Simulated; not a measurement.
# Si3O: optical response

The task, for Si3O: relax to small forces and stress, get the dielectric function, estimate band transport and compute the clamped-ion elastic constants.

Program: an electronic-structure code. Level of theory: DFT PBEsol, scalar-relativistic, plane waves, PAW. These are calculated values, not measurements.

1 further run of the same task is left out (it didn't finish).

**1. The starting structure**

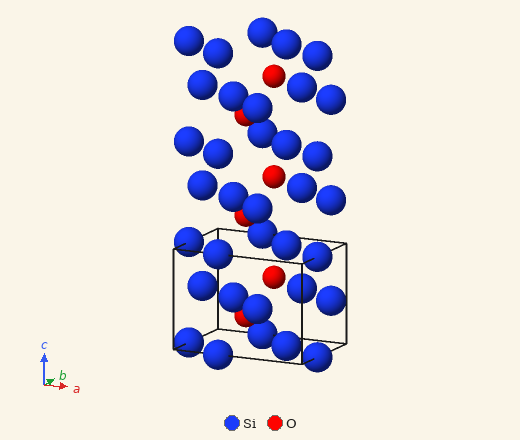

Start, viewed slightly off an axis; silicon blue, oxygen red. 1×1×3 cells are drawn. Atoms on the faces are drawn again on the opposite ones.

Coordinates:

```cif
data_structure
_symmetry_space_group_name_H-M 'P 1'
_symmetry_Int_Tables_number 1
_cell_length_a 6.0549
_cell_length_b 6.0549
_cell_length_c 3.4111
_cell_angle_alpha 90.000
_cell_angle_beta 90.000
_cell_angle_gamma 120.000
_cell_volume 108.30
loop_
_atom_site_label
_atom_site_type_symbol
_atom_site_fract_x
_atom_site_fract_y
_atom_site_fract_z
_atom_site_occupancy
Si1 Si 0.34670 0.00000 0.00000 1
Si2 Si 0.34670 0.34670 0.50000 1
Si3 Si 0.00000 0.34670 0.00000 1
Si4 Si 0.65330 0.00000 0.50000 1
Si5 Si 0.65330 0.65330 0.00000 1
Si6 Si 0.00000 0.65330 0.50000 1
O1 O 0.33333 0.66667 0.25000 1
O2 O 0.66667 0.33333 0.75000 1
```

The cell was made up by rule, so the compound may not exist in this form.

It is the result of an earlier relaxation at this level (volume 13.54 Å³/atom; gap on the mesh: none (metal)).

It is a trial structure (swap of Zr by Si in Zr3O), so another structure or a mixture of phases may lie lower.

**2. A stricter relaxation, with the smearing for a metal**

Response runs need a geometry at rest under their own mesh and occupations; hence this stricter relaxation.

Input file input.yaml:

```yaml
crystal:
  lattice:
    - [6.0549055368, -1.0e-10, 0.0]
    - [-3.0274527684, 5.2437020124, 0.0]
    - [0.0, 0.0, 3.4111280058]
  atoms:
    - { symbol: Si, position: [0.3466960168, 0.0, 0.0] }
    - { symbol: Si, position: [0.3466960168, 0.3466960168, 0.5] }
    - { symbol: Si, position: [0.0, 0.3466960168, 0.0] }
    - { symbol: Si, position: [0.6533039832, 0.0, 0.5] }
    - { symbol: Si, position: [0.6533039832, 0.6533039832, 0.0] }
    - { symbol: Si, position: [0.0, 0.6533039832, 0.5] }
    - { symbol: O, position: [0.3333333333, 0.6666666667, 0.25] }
    - { symbol: O, position: [0.6666666667, 0.3333333333, 0.75] }
basis:
  ecutwfc: 420
kpoints:
  mp_grid: { grid: [6, 6, 10] }
hamiltonian:
  xc: pbesol
scf:
  occupations: { method: fermi_dirac, width: 0.15 }
output:
  forces: true
  stress: true
  eigenvalues: true
relax:
  adjacent_minimum: "off"
  f_tol: 0.001
  max_steps: 60
  cell: { stress_tol: 0.01 }
```

Run with:

```console
dft run input.yaml --threads 2 --pin off --max-ram 7168MiB --backend cpu --events-out ev --progress --plain --runs-dir out
```

Standard output:

```text
Warning: RAYON_NUM_THREADS=2 ignored (pool sized by the plan → 2); use --threads N
band count auto-derived: 27 (N_el = 36.0; filled up to band 18; 26 by the electrons, moments and atoms)
Engine: dft, x86_64-unknown-linux-gnu
Pseudopotentials: kind: paw
Pseudopotential: Si, paw, valence charge 4, recommended cutoff 420 eV (normal), Si.paw
Pseudopotential: O, paw, valence charge 6, recommended cutoff 420 eV (normal), O.paw
Functional definition: PBEsol
  exchange = pbesol_x
  correlation = pbesol_c
Crystal: 8 atoms, lattice volume = 108.304 Å³
Basis set: ecut = 420 eV, 2117 PW (Γ), exchange–correlation on 90×90×48 points (8 copies of the dense FFT grid, shifted against one another)
Bands: 27, of which v1, the nominal top of the filled ones, is band 18 counted from 1 (17 counted from 0)
Symmetry: 12 space group operations
Space group: P6322 (ITA 182), of the structure as read, at distance tolerance 4.8e-5 Å
k-points: 42 of 360 (time reversal used)
Non-local potential: Si, projectors of the file, l = 0: 2, l = 1: 2, l = 2: 2
Non-local potential: O, projectors of the file, l = 0: 2, l = 1: 2, l = 2: 1
PAW form: soft (Blöchl's): semilocal exchange-correlation on the pseudo side does not see the compensation charge
PAW frozen core: Si, regenerated for the run's functional, and the local potential with it (the file was generated under x = pbe(κ = 0.804, μ = 0.2195149727645171), c = pbe(β = 0.06672455060314922))
PAW frozen core: O, regenerated for the run's functional, and the local potential with it (the file was generated under x = pbe(κ = 0.804, μ = 0.2195149727645171), c = pbe(β = 0.06672455060314922))
PAW one-centre angular grid: Si, 110 points (default); XC on 64 Gauss nodes
PAW one-centre angular grid: O, 110 points (default); XC on 64 Gauss nodes
Initial density: superposition of atomic densities (neutral atoms: chi_scale 0, normalization atom), corrected by the library's trained network
Initial wavefunctions: pseudopotential atomic-orbital guess
Functional: x = pbesol(κ = 0.804, μ = 0.12345679012345678), c = pbesol(β = 0.046)
SCF iter   1: F=—  HF=-4845.135211 eV  |F-HF|=—  |Δ(HF+E_count)|=         —  Δρ=1.36e-2  dr2=1.93e-1  ethr=1.77e-3  ⟨swp⟩=7.2  Hψ=6285  notcnv=0  defer=1
preconditioner: auto → Kerker (q_TF=auto, 2.271 Å⁻¹)  [metal: Δε(μ)=0.085 eV  Ē_g=10.039 eV  σ=0.150 eV  W_gap=0.14  n_scr=26 (ndim 8)  ℏωp=21.4 eV  f_vac=0.000  D(μ)=2.26/eV (n_scr^D=8)]
SCF iter   2: F=—  HF=-4845.106658 eV  |F-HF|=—  |Δ(HF+E_count)|=   2.86e-2  Δρ=5.02e-3  dr2=3.41e-2  ethr=5.35e-4  ⟨swp⟩=1.0  Hψ=1471  notcnv=0
SCF iter   3: F=—  HF=-4845.101111 eV  |F-HF|=—  |Δ(HF+E_count)|=   5.55e-3  Δρ=9.99e-4  dr2=2.12e-3  ethr=9.46e-5  ⟨swp⟩=2.3  Hψ=1642  notcnv=0
SCF iter   4: F=—  HF=-4845.100557 eV  |F-HF|=—  |Δ(HF+E_count)|=   5.54e-4  Δρ=2.01e-4  dr2=7.92e-5  ethr=5.90e-6  ⟨swp⟩=2.6  Hψ=1778  notcnv=0
SCF iter   5: F=—  HF=-4845.100515 eV  |F-HF|=—  |Δ(HF+E_count)|=   4.16e-5  Δρ=6.05e-5  dr2=7.00e-6  ethr=2.20e-7  ⟨swp⟩=2.4  Hψ=1700  notcnv=0
SCF iter   6: F=—  HF=-4845.100515 eV  |F-HF|=—  |Δ(HF+E_count)|=   4.91e-7  Δρ=1.18e-5  dr2=2.06e-7  ethr=1.94e-8  ⟨swp⟩=2.6  Hψ=1865  notcnv=0
SCF iter   7: F=-4845.100515 eV  HF=-4845.100515 eV  |F-HF|=5.92e-10  |Δ(HF+E_count)|=   6.30e-9  Δρ=2.28e-6  dr2=5.71e-9  ethr=2.78e-10  ⟨swp⟩=5.8  Hψ=4822  notcnv=0
SCF 1 converged in 7 iterations: F = -4845.100515 eV  dr2 = 5.71e-9
relax step   1: F+E_penalty+E_count = -4845.10051460 eV  Δ(F+E_penalty+E_count) = +0.000e0 eV  max|allowed force component| = 3.904e-3 eV/Å  Δτ_max = 0.0000 Å  P = +0.122 GPa  Ω = 108.304 Å³  (7 SCF iters, dr2 threshold 1.00e-7 eV, accepted)
Crystal: 8 atoms, lattice volume = 108.472 Å³
Basis set: ecut = 420 eV, 2141 PW (Γ), exchange–correlation on 90×90×48 points (8 copies of the dense FFT grid, shifted against one another)
Initial density: handed on by an earlier stage of this run
Initial wavefunctions: those handed on with the density
iter 1 solved again at ethr=3.83e-7 eV; its pass at ethr=3.10e-3 eV (dr2=1.38e-4 eV) is discarded
SCF iter   1: F=—  HF=-4845.100948 eV  |F-HF|=—  |Δ(HF+E_count)|=         —  Δρ=3.51e-4  dr2=1.12e-4  ethr=3.83e-7  ⟨swp⟩=2.6  Hψ=6121  notcnv=0
preconditioner: auto → Kerker (q_TF=auto, 2.270 Å⁻¹)  [metal: Δε(μ)=0.037 eV  Ē_g=10.106 eV  σ=0.150 eV  W_gap=0.06  n_scr=26 (ndim 8)  ℏωp=21.4 eV  f_vac=0.000  D(μ)=2.29/eV (n_scr^D=8)]
SCF iter   2: F=—  HF=-4845.100896 eV  |F-HF|=—  |Δ(HF+E_count)|=   5.12e-5  Δρ=1.86e-4  dr2=3.29e-5  ethr=3.11e-7  ⟨swp⟩=1.0  Hψ=1134  notcnv=0
SCF iter   3: F=—  HF=-4845.100890 eV  |F-HF|=—  |Δ(HF+E_count)|=   5.94e-6  Δρ=3.52e-5  dr2=1.77e-6  ethr=9.13e-8  ⟨swp⟩=1.0  Hψ=1134  notcnv=0
iter 4 did not close the SCF: its close was put off for the readings that it lacked (scf_convergence_deferred on its scf_iter line)
SCF iter   4: F=-4845.100890 eV  HF=-4845.100890 eV  |F-HF|=2.93e-8  |Δ(HF+E_count)|=   3.22e-7  Δρ=9.27e-6  dr2=1.40e-7  ethr=4.91e-9  ⟨swp⟩=2.1  Hψ=1565  notcnv=0
iter 5 did not close the SCF: its close was put off for the readings that it lacked (scf_convergence_deferred on its scf_iter line)
SCF iter   5: F=-4845.100890 eV  HF=-4845.100890 eV  |F-HF|=1.43e-9  |Δ(HF+E_count)|=   4.56e-9  Δρ=1.73e-6  dr2=3.56e-9  ethr=3.90e-10  ⟨swp⟩=2.7  Hψ=1810  notcnv=0
SCF iter   6: F=-4845.100890 eV  HF=-4845.100890 eV  |F-HF|=1.62e-10  |Δ(HF+E_count)|=  2.46e-10  Δρ=3.67e-7  dr2=3.84e-10  ethr=9.88e-12  ⟨swp⟩=1.3  Hψ=3430  notcnv=0
SCF 2 converged in 6 iterations: F = -4845.100890 eV  dr2 = 3.84e-10
relax step   2: F+E_penalty+E_count = -4845.10089013 eV  Δ(F+E_penalty+E_count) = -3.755e-4 eV  max|allowed force component| = 1.644e-3 eV/Å  Δτ_max = 0.0001 Å  P = -0.031 GPa  Ω = 108.472 Å³  energy of the carried Pulay correction = -2.435e-4 eV  (6 SCF iters, dr2 threshold 4.47e-7 eV, accepted)
Crystal: 8 atoms, lattice volume = 108.457 Å³
iter 1 solved again at ethr=4.01e-8 eV; its pass at ethr=3.10e-3 eV (dr2=1.44e-5 eV) is discarded
SCF iter   1: F=—  HF=-4845.100996 eV  |F-HF|=—  |Δ(HF+E_count)|=         —  Δρ=1.18e-4  dr2=1.16e-5  ethr=4.01e-8  ⟨swp⟩=2.4  Hψ=6146  notcnv=0
preconditioner: auto → Kerker (q_TF=auto, 2.270 Å⁻¹)  [metal: Δε(μ)=0.045 eV  Ē_g=10.109 eV  σ=0.150 eV  W_gap=0.08  n_scr=26 (ndim 8)  ℏωp=21.4 eV  f_vac=0.000  D(μ)=2.30/eV (n_scr^D=8)]
SCF iter   2: F=—  HF=-4845.100964 eV  |F-HF|=—  |Δ(HF+E_count)|=   3.20e-5  Δρ=6.68e-5  dr2=4.27e-6  ethr=3.22e-8  ⟨swp⟩=1.0  Hψ=1134  notcnv=0
SCF iter   3: F=—  HF=-4845.100964 eV  |F-HF|=—  |Δ(HF+E_count)|=   7.25e-7  Δρ=1.04e-5  dr2=1.81e-7  ethr=1.19e-8  ⟨swp⟩=1.0  Hψ=1134  notcnv=0
SCF iter   4: F=—  HF=-4845.100964 eV  |F-HF|=—  |Δ(HF+E_count)|=   3.82e-8  Δρ=3.48e-6  dr2=2.65e-8  ethr=5.03e-10  ⟨swp⟩=2.4  Hψ=1707  notcnv=0
iter 5 did not close the SCF: its close was put off for the readings that it lacked (scf_convergence_deferred on its scf_iter line)
SCF iter   5: F=-4845.100964 eV  HF=-4845.100964 eV  |F-HF|=5.55e-11  |Δ(HF+E_count)|=   3.13e-9  Δρ=7.14e-7  dr2=4.92e-10  ethr=7.37e-11  ⟨swp⟩=2.1  Hψ=1515  notcnv=0
SCF iter   6: F=-4845.100964 eV  HF=-4845.100964 eV  |F-HF|=1.91e-11  |Δ(HF+E_count)|=  1.36e-11  Δρ=1.65e-7  dr2=6.82e-11  ethr=1.37e-12  ⟨swp⟩=1.3  Hψ=3326  notcnv=0
SCF 3 converged in 6 iterations: F = -4845.100964 eV  dr2 = 6.82e-11
relax step   3: F+E_penalty+E_count = -4845.10096369 eV  Δ(F+E_penalty+E_count) = -7.356e-5 eV  max|allowed force component| = 8.987e-4 eV/Å  Δτ_max = 0.0001 Å  P = -0.011 GPa  Ω = 108.457 Å³  energy of the carried Pulay correction = -2.217e-4 eV  (6 SCF iters, dr2 threshold 1.41e-8 eV, accepted)
[... 12 lines left out ...]
relax step   4: F+E_penalty+E_count = -4845.10097738 eV  Δ(F+E_penalty+E_count) = -1.369e-5 eV  max|allowed force component| = 3.635e-4 eV/Å  Δτ_max = 0.0000 Å  P = +0.000 GPa  Ω = 108.447 Å³  energy of the carried Pulay correction = -2.084e-4 eV  (6 SCF iters, dr2 threshold 3.25e-10 eV, accepted)
[... 16 lines left out ...]
relax step   5: F+E_penalty+E_count = -4845.10135804 eV  Δ(F+E_penalty+E_count) = -3.807e-4 eV  max|allowed force component| = 3.762e-4 eV/Å  Δτ_max = 0.0000 Å  P = +0.005 GPa  Ω = 108.447 Å³  stress off target by 4.71e-2 GPa  SCF on the basis re-selected at this cell (its energy is not comparable with the rows above)  (9 SCF iters)
[... 13 lines left out ...]
relax step   6: F+E_penalty+E_count = -4845.10133854 eV  Δ(F+E_penalty+E_count) = +1.949e-5 eV  max|allowed force component| = 5.489e-5 eV/Å  Δτ_max = 0.0001 Å  P = +0.001 GPa  Ω = 108.459 Å³  energy of the carried Pulay correction = -3.116e-5 eV  (6 SCF iters, dr2 threshold 5.54e-9 eV, accepted)
iter 1 solved again at ethr=1.40e-7 eV; its pass at ethr=3.10e-3 eV (dr2=5.03e-5 eV) is discarded
SCF iter   1: F=—  HF=-4845.101384 eV  |F-HF|=—  |Δ(HF+E_count)|=         —  Δρ=2.79e-6  dr2=1.10e-9  ethr=1.40e-7  ⟨swp⟩=3.0  Hψ=9182  notcnv=0
eigensolver tolerance schedule: the retry pair's looser diagonalisation over-reported the residual by 45540.68 of it (diagonalisation noise at an unbounded share of the residual, at the tolerance the schedule requests for it); recorded, not acted on — ethr = c·dr2/N_el stays at c = 1.0e-1
preconditioner: auto → Kerker (q_TF=auto, 2.270 Å⁻¹)  [metal: Δε(μ)=0.050 eV  Ē_g=10.110 eV  σ=0.150 eV  W_gap=0.08  n_scr=26 (ndim 8)  ℏωp=21.4 eV  f_vac=0.000  D(μ)=2.30/eV (n_scr^D=8)]
SCF iter   2: F=—  HF=-4845.101349 eV  |F-HF|=—  |Δ(HF+E_count)|=   3.44e-5  Δρ=1.71e-6  dr2=4.42e-10  ethr=3.07e-12  ⟨swp⟩=3.3  Hψ=2850  notcnv=0
SCF iter   3: F=—  HF=-4845.101349 eV  |F-HF|=—  |Δ(HF+E_count)|=  7.96e-10  Δρ=5.67e-7  dr2=4.60e-11  ethr=1.23e-12  ⟨swp⟩=2.2  Hψ=1612  notcnv=0
SCF iter   4: F=—  HF=-4845.101349 eV  |F-HF|=—  |Δ(HF+E_count)|=  1.05e-10  Δρ=2.21e-7  dr2=8.10e-12  ethr=1.00e-12  ⟨swp⟩=1.0  Hψ=1134  notcnv=0
iter 5 did not close the SCF: its close was put off for the readings that it lacked (scf_convergence_deferred on its scf_iter line)
SCF iter   5: F=-4845.101349 eV  HF=-4845.101349 eV  |F-HF|=9.09e-13  |Δ(HF+E_count)|=  1.73e-11  Δρ=4.58e-8  dr2=4.37e-13  ethr=1.00e-12  ⟨swp⟩=1.0  Hψ=1134  notcnv=0
iter 6 did not close the SCF: its close was put off for the readings that it lacked (scf_convergence_deferred on its scf_iter line)
SCF iter   6: F=-4845.101349 eV  HF=-4845.101349 eV  |F-HF|=0.00e0  |Δ(HF+E_count)|=  1.82e-12  Δρ=4.42e-9  dr2=1.32e-14  ethr=1.00e-12  ⟨swp⟩=1.0  Hψ=1134  notcnv=0
iter 7 did not close the SCF: its close was put off for the readings that it lacked (scf_convergence_deferred on its scf_iter line)
SCF iter   7: F=-4845.101349 eV  HF=-4845.101349 eV  |F-HF|=1.82e-12  |Δ(HF+E_count)|=    0.00e0  Δρ=9.85e-10  dr2=9.32e-16  ethr=1.00e-12  ⟨swp⟩=1.0  Hψ=1134  notcnv=0
iter 8 did not close the SCF: its close was put off for the readings that it lacked (scf_convergence_deferred on its scf_iter line)
SCF iter   8: F=-4845.101349 eV  HF=-4845.101349 eV  |F-HF|=0.00e0  |Δ(HF+E_count)|=    0.00e0  Δρ=5.53e-10  dr2=2.02e-16  ethr=1.00e-12  ⟨swp⟩=1.0  Hψ=1134  notcnv=0
SCF iter   9: F=-4845.101349 eV  HF=-4845.101349 eV  |F-HF|=9.09e-13  |Δ(HF+E_count)|=  9.09e-13  Δρ=2.16e-10  dr2=2.23e-17  ethr=1.00e-12  ⟨swp⟩=1.9  Hψ=2626  notcnv=0
SCF 7 converged in 9 iterations: F = -4845.101349 eV  dr2 = 2.23e-17
relax step   7: F+E_penalty+E_count = -4845.10134922 eV  Δ(F+E_penalty+E_count) = -1.068e-5 eV  max|allowed force component| = 5.569e-5 eV/Å  Δτ_max = 0.0000 Å  P = +0.001 GPa  Ω = 108.459 Å³  stress off target by 4.64e-3 GPa  SCF on the basis re-selected at this cell (its energy is not comparable with the rows above)  (9 SCF iters)
basis re-selected at this cell: Δ(F+E_penalty+E_count) = -1.068e-5 eV, ΔP = +0.000 GPa vs the last step (what re-selecting the basis moved, of the pressure what is left beyond the Pulay correction that the steps carried, after the strain that the cell walked since its last selection, with what the two solves' SCF thresholds leave and, on support functions, any second-order correction that the steps lacked; it is no measure of the basis error at this ecutwfc). This SCF's stress stands 4.64e-3 GPa from its target on what of the cell is left free (relax.cell.stress_tol is 1.00e-2 GPa) and its largest allowed force component is 5.57e-5 eV/Å (relax.f_tol is 1.00e-3 eV/Å): within both
SCF converged after 9 iterations
Free energy (F): -4845.101349 eV
Harris-Foulkes:  -4845.101349 eV  (|F-HF|=9.09e-13)
Internal energy: -4844.920817 eV  (E = F + TS)
E sigma→0 (E₀):  -4845.011083 eV
Entropy (-TS):   -0.180532 eV (-22.567 meV/atom)
Fermi energy:    9.368502 eV
--- Per-component energies (eV) ---
  E_band       = 78.650157
  E_kinetic    = 591.638892
  E_local      = -1007.665994  (includes V_loc(G=0)·N_el)
  E_nonlocal   = 249.575923
  E_hartree    = 398.910772
  E_xc         = -477.090951
  E_vxc        = -472.085101  (∫ρ·V_xc dr)
  E_paw        = -3292.623652  (= ΣΔE_a)
  E_vpaw       = -80.639876  (= ΣTr[D̂ρ^β])
  E_aug_tail   = 0.004771  (compensation charges beyond the density's cutoff)
  E_ewald      = -1307.930517
  E_core_change = 0.259940  (= ΣΔE_core)
  E_smearing   = -0.180532  (= −TS)
  E_closure    = 0.000000  (closes the sum)
  Σ components = -4845.101349   (vs F -4845.101349, Δ=0.00e0)
--- Forces (eV/Å), atoms counted from 1 ---
  atom   1  Si     0.00005569    -0.00000000     0.00000000
  atom   2  Si     0.00002784     0.00004823     0.00000000
  atom   3  Si    -0.00002784     0.00004823    -0.00000000
  atom   4  Si    -0.00005569     0.00000000     0.00000000
  atom   5  Si    -0.00002784    -0.00004823     0.00000000
  atom   6  Si     0.00002784    -0.00004823    -0.00000000
  atom   7  O      0.00000000    -0.00000000     0.00000000
  atom   8  O     -0.00000000     0.00000000    -0.00000000
  max |Σ_I F_I| component: 1.80e-16 eV/Å
--- Stress (GPa, compression-positive) ---
       -0.000666       0.000000       0.000000
        0.000000      -0.000666       0.000000
        0.000000       0.000000       0.004639
  P = ⅓ Tr σ = 0.0011 GPa (0.011 kbar)
--- Band table (eV; the first three rows and the last of 42) ---
  k-point 0: bands = ["-11.3928", "-10.8987", "-1.4938", "-1.4938", "-1.2901", "-0.0143", "-0.0143", "3.5676", "4.2591", "4.3964", "4.3964", "5.7320", "6.2906", "7.0848", "7.0848", "9.5250", "9.5250", "9.6103", "11.0988", "11.1793", "11.1793", "12.2931", "12.2931", "13.2100", "13.2100", "13.2635", "13.9029"]
  k-point 1: bands = ["-11.3610", "-10.8894", "-1.4136", "-1.3784", "-1.2470", "0.0303", "0.1124", "3.0199", "4.0475", "4.2347", "4.4527", "6.0329", "6.7510", "6.8090", "7.1132", "8.9903", "9.5975", "9.6415", "10.0968", "10.3075", "10.9448", "11.3728", "11.5443", "13.6490", "14.4092", "14.4626", "15.1233"]
  k-point 2: bands = ["-11.2732", "-10.8681", "-1.1475", "-1.1248", "-1.0700", "0.2164", "0.4032", "2.0154", "3.7217", "3.9234", "4.3901", "6.2433", "6.6714", "6.8172", "6.9082", "8.7184", "8.8511", "9.1564", "9.4847", "9.7464", "9.9698", "10.3384", "12.0247", "13.4819", "14.8025", "15.7312", "16.0384"]
  k-point 41: bands = ["-10.9139", "-10.9139", "-0.7983", "-0.7983", "-0.1190", "-0.1190", "2.1068", "2.1068", "2.7843", "2.7843", "4.2066", "4.2066", "6.8431", "6.8431", "6.9469", "6.9469", "7.7873", "7.7873", "8.0178", "8.0178", "10.4735", "10.4735", "12.7752", "12.7752", "13.3171", "13.3171", "15.0251"]
--- Relaxed structure (5 steps of the walk, 5 accepted, 2 SCFs on fresh bases) ---
  F+E_penalty+E_count = -4845.10134922 eV   max|allowed force component| = 5.569e-5 eV/Å   (the final SCF, on the basis selected at the relaxed cell)
  cell:  # Å, volume = 108.4593 Å³
    - [6.044168818200133, -4.9911369721436106e-11, -5.368724829763393e-19]
    - [-3.022084409056842, 5.234403741348039, 2.799615787268629e-19]
    - [-3.0245571150518217e-19, 7.497451333346836e-21, 3.428175482089839]
  atoms:
    - { symbol: Si, position: [0.3467185502893187, 1.1951212926710548e-21, -8.587166239969989e-23] }
    - { symbol: Si, position: [0.34671855028931864, 0.34671855028931853, 0.4999999999999999] }
    - { symbol: Si, position: [1.39661683503597e-39, 0.3467185502893186, 1.0947708027626194e-32] }
    - { symbol: Si, position: [0.6532814497106813, -7.10519199283609e-22, 0.4999999999999999] }
    - { symbol: Si, position: [0.6532814497106813, 0.6532814497106811, 8.587166238831283e-23] }
    - { symbol: Si, position: [5.553581360129814e-17, 0.6532814497106811, 0.4999999999999999] }
    - { symbol: O, position: [0.33333333333333326, 0.6666666666666666, 0.24999999999999994] }
    - { symbol: O, position: [0.6666666666666667, 0.33333333333333326, 0.7499999999999998] }
```

Run time: 24 s. Hardware: 2 threads of Intel Xeon 6975P-C (Granite Rapids), shared host; peak memory 0.47 GiB.

Step by step:

| step | energy from step 1 (eV/cell) | largest force component (eV/Å) | pressure (GPa) | volume (Å³) |
| --- | --- | --- | --- | --- |
| 1 | 0.0000 | 0.0039 | 0.12 | 108.30 |
| 2 | -0.0004 | 0.0016 | -0.03 | 108.47 |
| 3 | -0.0004 | 0.0009 | -0.01 | 108.46 |
| 4 | -0.0005 | 0.0004 | 0.00 | 108.45 |
| 5 | -0.0008 | 0.0004 | 0.01 | 108.45 |
| 6 | -0.0008 | 0.0001 | 0.00 | 108.46 |
| 7 | -0.0008 | 0.0001 | 0.00 | 108.46 |

Step 1 is the start. Steps 5, 7 each repeat the geometry before them on a plane-wave basis chosen anew, so the energy can jump there without any move.

|  | before | after | change |
| --- | --- | --- | --- |
| a (Å) | 6.055 | 6.044 | -0.2 % |
| b (Å) | 6.055 | 6.044 | -0.2 % |
| c (Å) | 3.411 | 3.428 | +0.5 % |
| volume (Å³/atom) | 13.54 | 13.56 | +0.1 % |
| shortest distance (Å) | 2.155 | 2.153 | -0.1 % |
| space group (0.01 Å) | P6_322 | P6_322 | same |

Forces and stress were held to the start's 12 operations: a distortion of lower symmetry was not tested.

[end of part 1 of 2]
